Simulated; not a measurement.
## Band-structure calculation, with input and output: Zn3Pb2

System: Zn3Pb2 (5 atoms in the cell).
Method: DFT PBE, scalar-relativistic, plane waves, PAW, no spin polarisation.

The structure was made by a generator, so it may or may not be a known phase. Figures and captions count atoms from 1; the log counts them from 0 in places.

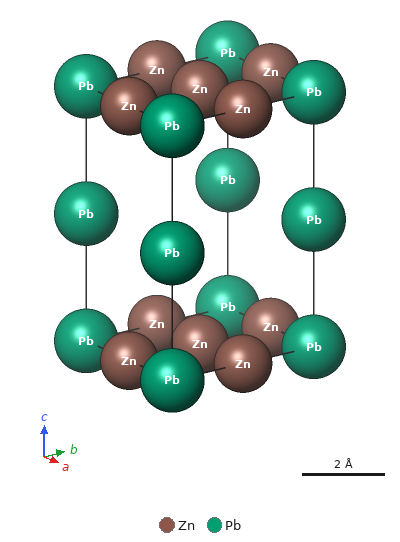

*The input geometry (spheres-only view of the cell of the calculation, seen slightly off an axis). An atom can appear more than once, as a periodic image.*

The input:
```yaml
crystal:
  lattice:
    - [5.6038459601, 0.0, 0.0]
    - [-2.80192298, 4.8530729603, 0.0]
    - [0.0, 0.0, 6.3230913409]
  atoms:
    - { symbol: Zn, position: [0.5, 0.0, 0.0] }
    - { symbol: Zn, position: [0.0, 0.5, 0.0] }
    - { symbol: Zn, position: [0.5, 0.5, 0.0] }
    - { symbol: Pb, position: [0.0, 0.0, 0.0] }
    - { symbol: Pb, position: [0.0, 0.0, 0.5] }
basis:
  ecutwfc: 420
kpoints:
  mp_grid: { grid: [12, 12, 6] }
  band_path:
    path:
      - [[0.0, 0.0, 0.0], [0.5, 0.0, 0.0], [0.33333333, 0.33333333, 0.0], [0.0, 0.0, 0.0], [0.0, 0.0, 0.5], [0.5, 0.0, 0.5], [0.33333333, 0.33333333, 0.5], [0.0, 0.0, 0.5]]
      - [[0.5, 0.0, 0.5], [0.5, 0.0, 0.0]]
      - [[0.33333333, 0.33333333, 0.5], [0.33333333, 0.33333333, 0.0]]
    npoints: 14
hamiltonian:
  xc: pbe
scf:
  occupations: { method: gaussian, width: 0.1 }
  n_extra_bands: 12
output:
  forces: true
  stress: true
  eigenvalues: true
  populations: true
  dos: { projected: true, de: 0.02, nscf_kmesh: { grid: [15, 15, 8] } }
  bader: true
  write_density: true
  write_potential: true
  elf: true
  volumetric_format: npy
```

Command:
```bash
dft run input.yaml --threads 1 --pin off --max-ram 2560MiB --backend cpu --events-out ev --progress --plain --runs-dir out
```

The program's output:
```
scf.n_extra_bands = 12 over 32 filled bands (N_el = 64.0): the run solves 44 bands
Engine: dft, x86_64-unknown-linux-gnu
Pseudopotentials: kind: paw
Pseudopotential: Zn, paw, valence charge 12, recommended cutoff 420 eV (normal), Zn.paw
Pseudopotential: Pb, paw, valence charge 14, recommended cutoff 420 eV (normal), Pb.paw
Functional definition: PBE
  parameter kappa = 0.804
  parameter beta = 0.06672455060314922
  exchange = pbe_x(kappa = kappa, mu = beta*pi^2/3)
  correlation = pbe_c(beta = beta)
Crystal: 5 atoms, lattice volume = 171.962 Å³
Basis set: ecut = 420 eV, 3345 PW (Γ), exchange–correlation on 80×80×90 points (8 copies of the dense FFT grid, shifted against one another)
Bands: 44, of which v1, the nominal top of the filled ones, is band 32 counted from 1 (31 counted from 0)
Symmetry: 24 space group operations
Space group: P6/mmm (ITA 191), of the structure as read, at distance tolerance 5.6e-5 Å
k-points: 76 of 864
Non-local potential: Zn, projectors of the file, l = 0: 2, l = 1: 2, l = 2: 3, l = 3: 1
Non-local potential: Pb, projectors of the file, l = 0: 2, l = 1: 2, l = 2: 2, l = 3: 2
PAW form: soft (Blöchl's): semilocal exchange-correlation on the pseudo side does not see the compensation charge
PAW one-centre angular grid: Zn, 590 points (default); XC on 64 Gauss nodes
PAW one-centre angular grid: Pb, 590 points (default); XC on 64 Gauss nodes
Initial density: superposition of atomic densities (neutral atoms: chi_scale 0, normalization atom), corrected by the library's trained network
Initial wavefunctions: pseudopotential atomic-orbital guess
Functional: x = pbe(κ = 0.804, μ = 0.2195149727645171), c = pbe(β = 0.06672455060314922)
SCF iter   1: F=—  HF=-33767.210822 eV  |F-HF|=—  |Δ(HF+E_count)|=         —  Δρ=2.18e-3  dr2=2.69e-2  ethr=1.77e-3  ⟨swp⟩=10.2  Hψ=18824  notcnv=0  defer=70
preconditioner: auto → LDOS  [metal: Δε(μ)=0.003 eV  Ē_g=13.704 eV  σ=0.100 eV  W_gap=0.02  n_scr=28 (ndim 8)  ℏωp=22.7 eV  f_vac=0.191  D(μ)=3.73/eV (n_scr^D=20)  β→1.0]
SCF iter   2: F=—  HF=-33767.206735 eV  |F-HF|=—  |Δ(HF+E_count)|=   4.09e-3  Δρ=6.85e-4  dr2=1.93e-3  ethr=4.21e-5  ⟨swp⟩=2.1  Hψ=4461  notcnv=0  defer=95
SCF iter   3: F=—  HF=-33767.206972 eV  |F-HF|=—  |Δ(HF+E_count)|=   2.37e-4  Δρ=7.08e-4  dr2=7.85e-4  ethr=3.01e-6  ⟨swp⟩=2.0  Hψ=5304  notcnv=0  defer=95
SCF iter   4: F=—  HF=-33767.206898 eV  |F-HF|=—  |Δ(HF+E_count)|=   7.39e-5  Δρ=5.72e-4  dr2=3.27e-4  ethr=1.23e-6  ⟨swp⟩=2.0  Hψ=4622  notcnv=0  defer=95
SCF iter   5: F=—  HF=-33767.206765 eV  |F-HF|=—  |Δ(HF+E_count)|=   1.33e-4  Δρ=1.41e-4  dr2=3.04e-5  ethr=5.11e-7  ⟨swp⟩=2.0  Hψ=4145  notcnv=0  defer=95
SCF iter   6: F=—  HF=-33767.206783 eV  |F-HF|=—  |Δ(HF+E_count)|=   1.81e-5  Δρ=3.37e-5  dr2=2.74e-6  ethr=4.75e-8  ⟨swp⟩=2.0  Hψ=5301  notcnv=0  defer=95
SCF iter   7: F=—  HF=-33767.206785 eV  |F-HF|=—  |Δ(HF+E_count)|=   1.61e-6  Δρ=5.97e-6  dr2=1.00e-7  ethr=1.56e-10  ⟨swp⟩=14.0  Hψ=28330  notcnv=0
SCF iter   8: F=-33767.206785 eV  HF=-33767.206785 eV  |F-HF|=6.70e-9  |Δ(HF+E_count)|=   5.26e-8  Δρ=2.81e-6  dr2=1.24e-8  ethr=1.56e-10  ⟨swp⟩=8.9  Hψ=20452  notcnv=0
SCF 1 converged in 8 iterations: F = -33767.206785 eV  dr2 = 1.24e-8
  greatest PAW one-centre occupation: 0.984 electrons in one spin orbital (limit 2), on the Zn atom at site 1 (counted from 0), in its partial waves of l = 2
```

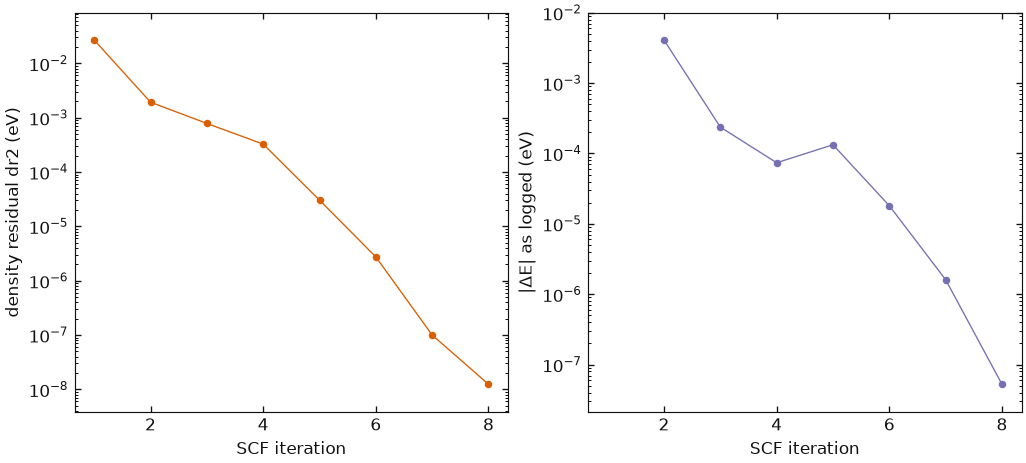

*Convergence of the self-consistent field: density residual dr2 and size of the energy change against the SCF iteration.*

The residual falls at every step.

```
NSCF: frozen V_eff on 129 k-points
NSCF: frozen V_eff on 135 k-points
SCF converged after 8 iterations
Free energy (F): -33767.206785 eV
Harris-Foulkes:  -33767.206785 eV  (|F-HF|=6.70e-9)
Internal energy: -33767.189118 eV  (E = F + TS)
E sigma→0 (E₀):  -33767.197952 eV
Entropy (-TS):   -0.017667 eV (-3.533 meV/atom)
Fermi energy:    5.391054 eV
--- Per-component energies (eV) ---
  E_band       = -279.301466
  E_kinetic    = 967.418027
  E_local      = -10104.825511  (includes V_loc(G=0)·N_el)
  E_nonlocal   = 2534.871699
  E_hartree    = 4295.958152
  E_xc         = -848.906035
  E_vxc        = -414.850751  (∫ρ·V_xc dr)
  E_paw        = -26290.750630  (= ΣΔE_a)
  E_vpaw       = -1853.823069  (= ΣTr[D̂ρ^β])
  E_aug_tail   = -0.001021  (compensation charges beyond the density's cutoff)
  E_ewald      = -4320.953799
  E_smearing   = -0.017667  (= −TS)
  E_closure    = 0.000000  (closes the sum)
  Σ components = -33767.206785   (vs F -33767.206785, Δ=0.00e0)
--- Forces (eV/Å), atoms counted from 1 ---
  atom   1  Zn    -0.00000000     0.00000000     0.00000000
  atom   2  Zn     0.00000000    -0.00000000     0.00000000
  atom   3  Zn     0.00000000    -0.00000000     0.00000000
  atom   4  Pb     0.00000000    -0.00000000     0.00000000
  atom   5  Pb     0.00000000     0.00000000     0.00000000
  max |Σ_I F_I| component: 1.29e-29 eV/Å
--- Stress (GPa, compression-positive) ---
       -0.015526       0.000000       0.000000
       -0.000000      -0.015526       0.000000
        0.000000       0.000000       0.023919
  P = ⅓ Tr σ = -0.0024 GPa (-0.024 kbar)
--- Band table (eV; the first three rows and the last of 76) ---
  k-point 0: bands = ["-12.0932", "-11.9522", "-11.9522", "-11.9247", "-11.9247", "-11.6929", "-11.6929", "-11.5294", "-11.5294", "-11.4690", "-5.1854", "-2.5119", "-2.4752", "-2.2739", "-2.2739", "-2.1043", "-2.0156", "-2.0156", "-1.8251", "-1.8251", "-1.7944", "-1.6745", "-1.6745", "-1.6328", "-1.6328", "-1.4481", "-1.4203", "2.2643", "2.4819", "2.8063", "2.8063", "4.5649", "5.2030", "5.2030", "6.7700", "6.7700", "7.5207", "9.1571", "10.0835", "10.0835", "11.5221", "11.5221", "12.3290", "12.4260"]
  k-point 1: bands = ["-12.0591", "-11.9520", "-11.9520", "-11.9174", "-11.9174", "-11.6931", "-11.6931", "-11.5376", "-11.5376", "-11.5025", "-5.1262", "-2.6557", "-2.4823", "-2.2739", "-2.2739", "-2.1045", "-2.0162", "-2.0162", "-1.8250", "-1.8250", "-1.7944", "-1.6745", "-1.6745", "-1.6326", "-1.6326", "-1.5591", "-1.4481", "2.3342", "2.8499", "2.8499", "2.9583", "4.5722", "5.2169", "5.2169", "6.5986", "6.5986", "7.1403", "9.8390", "9.8390", "9.8402", "11.1169", "11.9266", "11.9266", "12.0667"]
  k-point 2: bands = ["-11.9736", "-11.9517", "-11.9517", "-11.9016", "-11.9016", "-11.6934", "-11.6934", "-11.5869", "-11.5550", "-11.5550", "-4.9837", "-3.0146", "-2.4832", "-2.2739", "-2.2739", "-2.1049", "-2.0173", "-2.0173", "-1.8249", "-1.8249", "-1.7944", "-1.7100", "-1.6745", "-1.6745", "-1.6324", "-1.6324", "-1.4481", "2.3787", "2.9438", "2.9438", "4.1001", "4.5871", "5.2458", "5.2458", "6.2834", "6.2834", "6.7558", "9.1323", "9.4786", "9.4786", "11.2445", "11.5353", "12.9645", "12.9645"]
  k-point 75: bands = ["-11.9507", "-11.9507", "-11.9109", "-11.8935", "-11.8935", "-11.6770", "-11.6770", "-11.6353", "-11.5632", "-11.5632", "-4.1629", "-3.1422", "-2.2269", "-2.2269", "-2.1817", "-2.0708", "-2.0708", "-1.9632", "-1.9579", "-1.9579", "-1.8551", "-1.8551", "-1.7905", "-1.7905", "-1.7689", "-1.7113", "-1.5975", "0.0781", "0.0781", "4.5605", "4.5605", "5.8564", "6.4737", "6.4737", "6.6862", "7.0994", "8.7684", "8.7684", "10.4590", "11.9927", "11.9927", "12.1773", "12.2290", "12.2290"]
--- Löwdin populations: 5 sites ---
  site symbol       q [e]
     0     Zn     11.2439
     1     Zn     11.2439
     2     Zn     11.2439
     3     Pb     15.1506
     4     Pb     14.2083
  spilling = 0.014211 (of n_electrons = 64.000000)
--- Bader charges: 5 sites ---
  site symbol  charge [e]  shift [e]
     0     Zn      0.0231     0.0006
     1     Zn      0.0231     0.0006
     2     Zn      0.0231     0.0006
     3     Pb     -0.2100     0.0018
     4     Pb      0.1407     0.0000
  estimated error of the sums over rays = 3.0e-4 e
```

File bader_charges.tsv:
```
# site	symbol	x_ang	y_ang	z_ang	partial_charge_e	electrons	volume_ang3	relative_density_drop	shared_charge_e	partial_wave_shift_e
# quadrature_error_electrons = 3.0e-4
0	Zn	2.8019	0.0000	0.0000	0.02310	29.97690	27.27	-	0.02310	0.00060
1	Zn	-1.4010	2.4265	0.0000	0.02309	29.97691	27.27	-	0.02309	0.00060
2	Zn	1.4010	2.4265	0.0000	0.02310	29.97690	27.27	-	0.02310	0.00060
3	Pb	0.0000	0.0000	0.0000	-0.21001	82.21001	29.83	-	-0.21001	0.00180
4	Pb	0.0000	0.0000	3.1615	0.14072	81.85928	60.31	-	0.14072	0.00000
```

File populations.tsv:
```
# site	symbol	l	j	q
# orbitals = lowdin
# n_electrons = 64.000000
# spilling = 0.014211
0	Zn	0_4S	-	1.266340
0	Zn	2_3D	-	9.977529
1	Zn	0_4S	-	1.266340
1	Zn	2_3D	-	9.977529
2	Zn	0_4S	-	1.266340
2	Zn	2_3D	-	9.977529
3	Pb	0_6S	-	1.812600
3	Pb	1_6P	-	3.349538
3	Pb	2_5D	-	9.988447
4	Pb	0_6S	-	1.900664
4	Pb	1_6P	-	2.311334
4	Pb	2_5D	-	9.996335
```

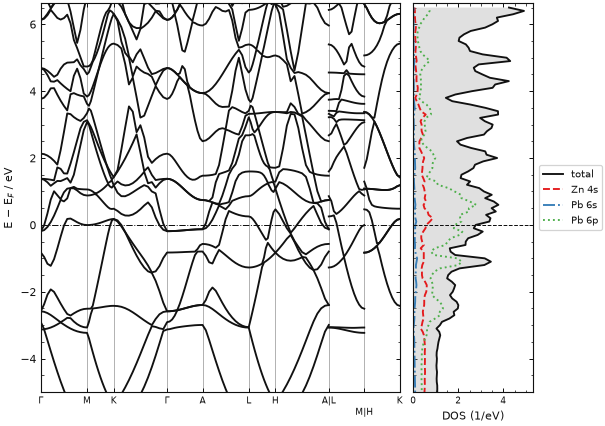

*Band structure along Γ–M–K–Γ–A–L–H–A|L–M|H–K and density of states (projected on Löwdin-orthogonalised atomic shells), with energies from the Fermi level.*

Bands cross the Fermi level: a metal at this level of theory.

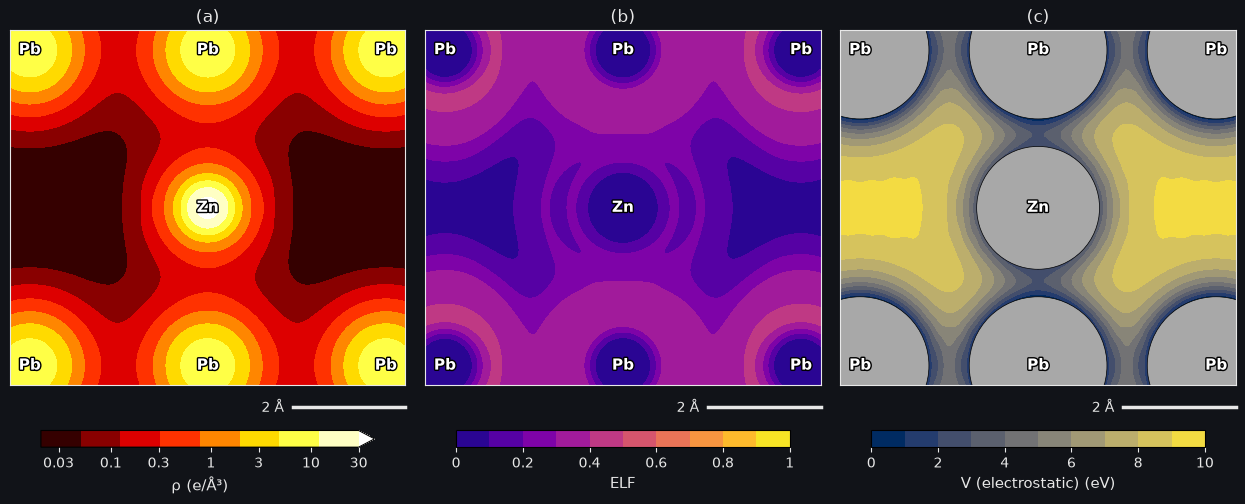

*(a) valence pseudo-density; (b) ELF; (c) electrostatic potential (local pseudopotential plus Hartree) felt by an electron on the (11̄0) plane of the conventional cell. Grey discs, where drawn, cover atomic cores.*

Zn–Pb (2.80 Å): ρ is about 0.27 e/Å³ halfway; the ELF is about 0.30 at the midpoint; no shared electron pair. Pb–Pb (3.16 Å): ρ is about 0.21 e/Å³ halfway; the ELF is about 0.35 at the midpoint; no localised pair between them. Away from the nuclei the density in this plane falls to 0.005 e/Å³ at its lowest. Outside the cores the potential energy rises away from the atoms and is highest about 2.8 Å from the nearest atoms; outside the discs it spans about 9 eV, and its zero is arbitrary. In a PAW calculation such maps are meaningful between the atoms, not at the nuclei.

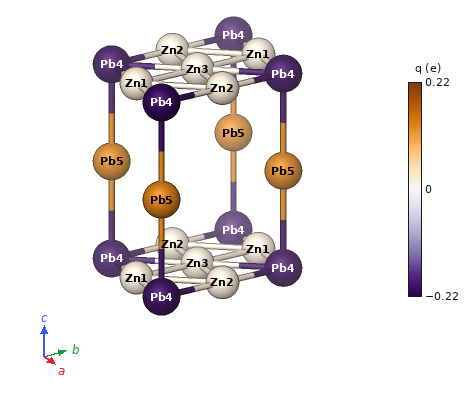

*Bader charges, as the colour of each atom (ball-and-stick view of the cell of the calculation, seen slightly off an axis; atoms are numbered from 1 in the order of the input).*

By element: Zn +0.02 and Pb −0.21 to +0.14 e.

Summary:

| quantity | value |
| --- | --- |
| outcome | converged |
| space group (tolerance 0.01 Å) | P6/mmm (191) |
| electrons treated | 64 |
| free energy | −33767.2068 eV |
| Fermi energy | 5.391 eV |
| gap on the k-point mesh | none (metallic) |
| pressure | 0.00 GPa |
| largest force (length of the vector) | under 0.001 eV/Å |
| hardware | 1 thread of INTEL XEON PLATINUM @ 2.10GHz (Emerald Rapids), 24 GiB of memory available, shared host |
| wall time | 89 s |
| peak memory | 0.95 GiB |

Notes:

Spin–orbit coupling is left out, which matters for Pb.
